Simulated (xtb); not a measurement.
# quartet C4H8N at 3 levels

Wanted: a comparison of 3 runs (GFN2-xTB, GFN0-xTB, GFN1-xTB) of quartet C4H8N. 

The results are computed with xtb 6.7.1.

7 further runs of the same task are left out: 7 set aside as unsound or not needed.

## 1. The structure to begin with

C4H8N: 13 atoms, total charge 0, spin state quartet. As SMILES of the parent species, `C[CH]/C=N\C`. The shape is that of a GFN2-xTB optimisation. This is one conformer, not always the lowest. That shape belongs to the parent species and isn't relaxed for this state.

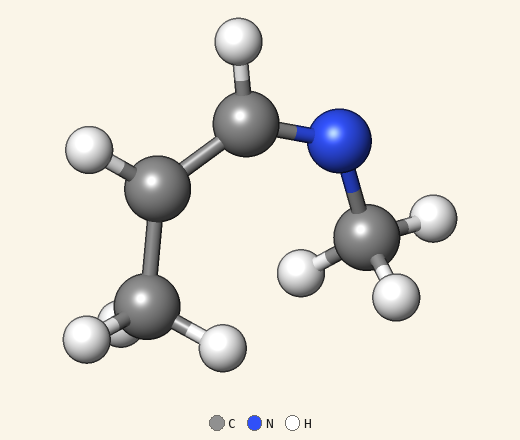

The structure, seen from a chosen angle (carbon grey, nitrogen blue, hydrogen white).

## 2. Energy and gradient at GFN2-xTB (run 1)

File .CHRG:

```
0
```

File .UHF:

```
3
```

File start.xyz:

```xyz
13

C     -1.100180    -0.916000     0.642440
C      0.269250    -1.275770     0.194290
C      1.188080    -0.485750    -0.484390
N      1.200210     0.767140    -0.840360
C      0.233900     1.717600    -0.410090
H     -1.072970    -0.451430     1.632990
H     -1.718380    -1.809140     0.720240
H     -1.577650    -0.212870    -0.036950
H      0.564550    -2.300490     0.371880
H      2.077250    -1.012970    -0.827310
H     -0.108100     1.582200     0.621420
H      0.685610     2.706570    -0.514140
H     -0.641570     1.690920    -1.070030
```

Launch:

```bash
$ xtb start.xyz --grad --gfn 2 > start.out
```

Output:

```text
* xtb version 6.7.1
[...]
          :  # basis functions                  28          :
[...]
          :  # electrons                        29          :
[...]
          :  Hamiltonian                  GFN2-xTB          :
[...]
          :  net charge                          0          :
          :  unpaired electrons                  3          :
[...]
   *** convergence criteria satisfied after 10 iterations ***
[...]
         ::                     SUMMARY                     ::
         :::::::::::::::::::::::::::::::::::::::::::::::::::::
         :: total energy             -15.270867509002 Eh    ::
         :: gradient norm              0.186896868524 Eh/a0 ::
         :: HOMO-LUMO gap              6.838819498361 eV    ::
         ::.................................................::
         :: SCC energy               -15.504570725632 Eh    ::
         :: -> isotropic ES            0.008846044325 Eh    ::
         :: -> anisotropic ES          0.004872868322 Eh    ::
         :: -> anisotropic XC          0.009146157387 Eh    ::
         :: -> dispersion             -0.006708843364 Eh    ::
         :: repulsion energy           0.233703216630 Eh    ::
         :: add. restraining           0.000000000000 Eh    ::
         :: total charge               0.000000000005 e     ::
         :::::::::::::::::::::::::::::::::::::::::::::::::::::
[...]
        16        1.0000           -0.1485970              -4.0435 (HOMO)
        17                          0.1027250               2.7953 (LUMO)
[...]
     #   Z          covCN         q      C6AA      α(0)
     1   6 C        3.752    -0.093    22.341     6.740
     2   6 C        2.885    -0.062    29.546     8.911
     3   6 C        2.832    -0.073    29.821     8.949
     4   7 N        1.821    -0.141    24.827     7.383
     5   6 C        3.697    -0.025    21.194     6.585
     6   1 H        0.924     0.042     2.426     2.436
     7   1 H        0.925     0.049     2.328     2.386
     8   1 H        0.925     0.046     2.375     2.410
     9   1 H        0.926     0.028     2.617     2.530
    10   1 H        0.925     0.040     2.454     2.450
    11   1 H        0.924     0.072     2.069     2.249
    12   1 H        0.924     0.067     2.122     2.278
    13   1 H        0.924     0.052     2.290     2.367
[...]
          | TOTAL ENERGY              -15.270867509002 Eh   |
          | GRADIENT NORM               0.186896868524 Eh/α |
          | HOMO-LUMO GAP               6.838819498361 eV   |
           -------------------------------------------------
[...]
```

Standard error:

```text
normal termination of xtb
```

Run time: 0.047 s. Hardware: 1 thread of Intel Xeon Platinum 8259CL at 2.50GHz (Skylake/Cascade Lake), shared host.

## 3. Energy and forces at GFN0-xTB (run 2)

File struc.tmol:

```
$coord
     -2.079038887791     -1.730989130157      1.214035651505  c
      0.508808759055     -2.410855898014      0.367154888754  c
      2.245145814145     -0.917934465037     -0.915364437507  c
      2.268068192037      1.449684499245     -1.588050246091  n
      0.442006940550      3.245793591657     -0.774957786448  c
     -2.027619439940     -0.853079064440      3.085903864253  h
     -3.247267578034     -3.418779121105      1.361056344000  h
     -2.981326420516     -0.402266000149     -0.069825380305  h
      1.066844883657     -4.347296052440      0.702751351226  h
      3.925433592379     -1.914235872462     -1.563389320164  h
     -0.204279394072      2.989924674383      1.174313608365  h
      1.295615128305      5.114676037128     -0.971583789715  h
     -1.212391589776      3.195375698652     -2.022063645133  h
$end
```

Launch:

```bash
$ xtb struc.tmol --gfn 0 --grad -c 0 --uhf 3 > run.log 2> xtb.err
```

Output:

```text
* xtb version 6.7.1
[...]
          :  # basis functions                  36          :
[...]
          :  # electrons                        29          :
[...]
 Zeroth order Hamiltonian       ...        0 min,  0.001 sec ( 10.956%)
[...]
         ::                     SUMMARY                     ::
         :::::::::::::::::::::::::::::::::::::::::::::::::::::
         :: total energy             -15.600686470414 Eh    ::
         :: gradient norm              0.188020818611 Eh/a0 ::
         :: HOMO-LUMO gap              2.066760990321 eV    ::
         ::.................................................::
         :: H0 energy                -15.761234373067 Eh    ::
         :: repulsion energy           0.244913268248 Eh    ::
         :: electrostat energy        -0.056101373597 Eh    ::
         :: -> Gsolv                   0.000000000000 Eh    ::
         ::    -> Gsasa                0.000000000000 Eh    ::
         ::    -> Gshift               0.000000000000 Eh    ::
         :: dispersion energy         -0.003323784165 Eh    ::
         :: short-range corr.         -0.024940207833 Eh    ::
         :: add. restraining           0.000000000000 Eh    ::
         :: total charge              -0.000000000000 e     ::
         :::::::::::::::::::::::::::::::::::::::::::::::::::::
[...]
        16        1.0000           -0.2321067              -6.3159 (HOMO)
        17                         -0.1561546              -4.2492 (LUMO)
[...]
     #   Z          covCN         q      C6AA      α(0)
     1   6 c        3.752    -0.271    29.161     7.793
     2   6 c        2.885    -0.208    35.308     9.711
     3   6 c        2.832     0.329    22.625     7.770
     4   7 n        1.821    -0.716    41.849     9.621
     5   6 c        3.697     0.164    20.253     6.512
     6   1 h        0.924     0.115     1.656     2.012
     7   1 h        0.925     0.113     1.674     2.023
     8   1 h        0.925     0.121     1.605     1.981
     9   1 h        0.926     0.112     1.676     2.025
    10   1 h        0.925     0.067     2.121     2.277
    11   1 h        0.924     0.042     2.426     2.436
    12   1 h        0.924     0.077     2.006     2.215
    13   1 h        0.924     0.054     2.266     2.354
[...]
          | TOTAL ENERGY              -15.600686470414 Eh   |
          | GRADIENT NORM               0.188020818611 Eh/α |
          | HOMO-LUMO GAP               2.066760990321 eV   |
           -------------------------------------------------
[...]
```

Standard error:

```text
normal termination of xtb
```

Wall time 0.047 s (1 thread of Intel Xeon Platinum 8259CL at 2.50GHz (Skylake/Cascade Lake), shared host).

## 4. Energy and gradient at GFN1-xTB (run 3)

File in.coord:

```
$coord angs
    -1.1001800    -0.9160000     0.6424400  C
     0.2692500    -1.2757700     0.1942900  C
     1.1880800    -0.4857500    -0.4843900  C
     1.2002100     0.7671400    -0.8403600  N
     0.2339000     1.7176000    -0.4100900  C
    -1.0729700    -0.4514300     1.6329900  H
    -1.7183800    -1.8091400     0.7202400  H
    -1.5776500    -0.2128700    -0.0369500  H
     0.5645500    -2.3004900     0.3718800  H
     2.0772500    -1.0129700    -0.8273100  H
    -0.1081000     1.5822000     0.6214200  H
     0.6856100     2.7065700    -0.5141400  H
    -0.6415700     1.6909200    -1.0700300  H
$end
```

Launch:

```bash
$ xtb in.coord -u 3 --grad --gfn 1 | tee run.log
```

Output:

```text
* xtb version 6.7.1
[...]
          :  # basis functions                  36          :
[...]
          :  # electrons                        29          :
[...]
          :  Hamiltonian                  GFN1-xTB          :
[...]
          :  net charge                          0          :
          :  unpaired electrons                  3          :
[...]
   *** convergence criteria satisfied after 10 iterations ***
[...]
         ::                     SUMMARY                     ::
         :::::::::::::::::::::::::::::::::::::::::::::::::::::
         :: total energy             -15.665791811762 Eh    ::
         :: gradient norm              0.183133462980 Eh/a0 ::
         :: HOMO-LUMO gap              1.090382661415 eV    ::
         ::.................................................::
         :: SCC energy               -15.886910072571 Eh    ::
         :: -> electrostatic           0.010659408359 Eh    ::
         :: repulsion energy           0.225349310550 Eh    ::
         :: dispersion energy         -0.004231049741 Eh    ::
         :: halogen bond corr.         0.000000000000 Eh    ::
         :: add. restraining           0.000000000000 Eh    ::
         :: total charge               0.000000000000 e     ::
         :::::::::::::::::::::::::::::::::::::::::::::::::::::
[...]
        16        1.0000           -0.1910979              -5.2000 (HOMO)
        17                         -0.1510270              -4.1097 (LUMO)
[...]
     #   Z sym  total        # sym  WBO       # sym  WBO       # sym  WBO
 ---------------------------------------------------------------------------
     1   6 C    3.998 --     2 C    1.067     8 H    0.967     7 H    0.962
                             6 H    0.946
     2   6 C    3.302 --     1 C    1.067     3 C    0.990     9 H    0.966
                             4 N    0.161
     3   6 C    3.392 --     4 N    1.421     2 C    0.990    10 H    0.900
     4   7 N    2.810 --     3 C    1.421     5 C    1.031     2 C    0.161
     5   6 C    3.961 --     4 N    1.031    12 H    0.960    13 H    0.955
                            11 H    0.949
     6   1 H    1.014 --     1 C    0.946
     7   1 H    1.008 --     1 C    0.962
     8   1 H    1.006 --     1 C    0.967
     9   1 H    1.006 --     2 C    0.966
    10   1 H    1.004 --     3 C    0.900
[...]
          | TOTAL ENERGY              -15.665791811762 Eh   |
          | GRADIENT NORM               0.183133462980 Eh/α |
          | HOMO-LUMO GAP               1.090382661415 eV   |
           -------------------------------------------------
[...]
```

Standard error:

```text
normal termination of xtb
```

Run time: 0.051 s. Hardware: 1 thread of Intel Xeon Platinum 8259CL at 2.50GHz (Skylake/Cascade Lake), shared host.

## 5. The series

| run | level | energy (Eh) | dipole moment (D) | HOMO energy (eV) | LUMO energy (eV) | wall time |
| --- | --- | --- | --- | --- | --- | --- |
| 1 | GFN2-xTB | -15.270868 | 2.08 | -4.04 | 2.80 | 0.047 s |
| 2 | GFN0-xTB | -15.600686 | 3.29 | -6.32 | -4.25 | 0.047 s |
| 3 | GFN1-xTB | -15.665792 | 2.15 | -5.20 | -4.11 | 0.051 s |

## 6. Results

| quantity | value |
| --- | --- |
| run 3: total energy | -15.66579 Eh |
| run 3: dipole moment | 2.15 D |
| run 3: HOMO energy (partly filled) | -5.20 eV |
| run 3: LUMO energy | -4.11 eV |
| run 3: dispersion energy | -11.11 kJ/mol |
| run 3: largest force on an atom | 6.063 eV/Å |

The dipole moment (its size) runs from 2.08 D (GFN2-xTB) to 3.29 D (GFN0-xTB). Force-field and semi-empirical energies have zeros of their own, so their totals don't compare. All runs together took 0.14 s, the longest 0.051 s.
